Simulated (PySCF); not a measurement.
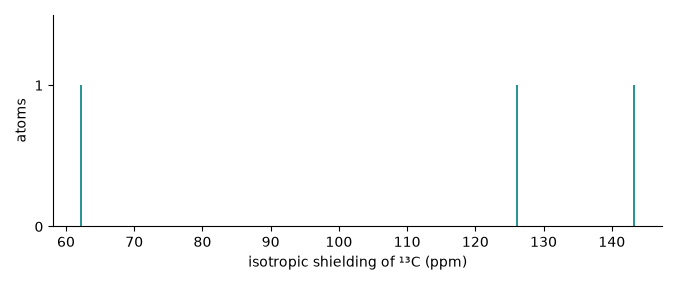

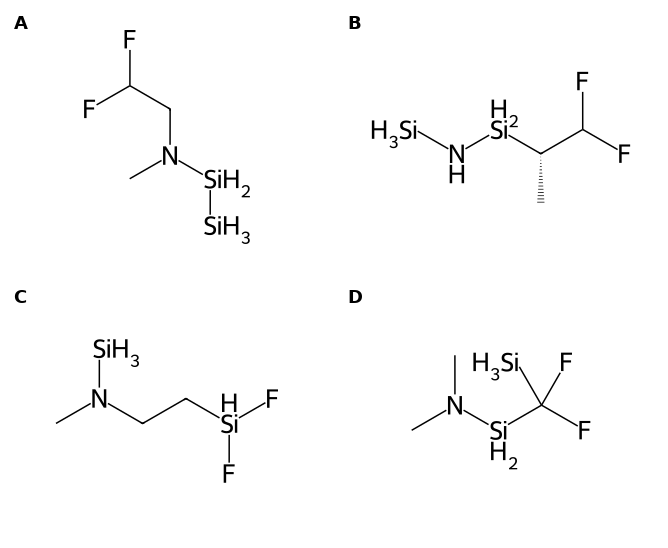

The sticks are computed shieldings of one of the molecules, for one fixed geometry (GFN2-xTB) with near-equal lines merged to their mean. Low shielding means a high chemical shift. Method: GIAO PBE0/pcSseg-1 NMR shielding, non-relativistic, gas phase (PySCF 2.14.0).

> Match the spectrum to a structure.

A, `CN(CC(F)F)[SiH2][SiH3]`. Its 3 C atoms give lines at 62.2, 126.1, 143.3 ppm.

The geometry is semi-empirical. Around Si such bond lengths and angles can be off by a tenth of an ångström or more and by several degrees, and values that hang on the shape move with them.

Time and hardware: 4 timed runs behind this (PBE0/pcSseg-1 NMR shielding; inputs of 19 atoms) took 58 to 72 s of wall time each, on one thread of Arm Neoverse N1. The hosts were shared with other jobs.
